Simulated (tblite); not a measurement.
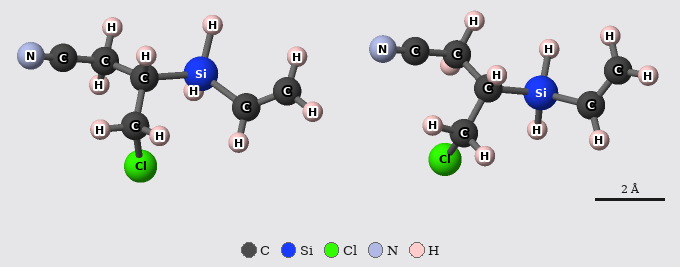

Two geometries of C6H10ClNSi, drawn at one scale. One is the start of a relaxation, the other its converged end. A ball-and-stick model, seen face on.

The calculation used tblite, GFN2-xTB geometry optimisation, gas phase. 

Which geometry has the lower energy?

The left one is the relaxed one. Over 172 geometry steps the energy falls by 43.0 kJ/mol. The largest move after the best rigid fit is that of an H atom, 1.17 Å. By element the largest moves are H 1.17 Å, Cl 1.16 Å, C 0.67 Å, Si 0.56 Å, N 0.47 Å. Some distances before and after: Cl–Si 3.422 → 3.230 Å, C–Si 1.861 → 1.924 Å, C–Si 1.828 → 1.878 Å, C–H 1.133 → 1.092 Å. Among the angles between lasting bonds that change: C–C–Si 117.7° → 124.4°, Cl–C–H 113.4° → 106.6°, C–C–H 106.6° → 112.1°. Among other motions, groups turn about C–Si by about 45°, C–Si by about 30°.

Time and hardware: the GFN2-xTB geometry optimisation behind this (19 atoms in its input) needed 2.9 s (wall time) on one thread of Arm Neoverse N1, with a peak memory of 0.18 GiB. The host was shared with other jobs.
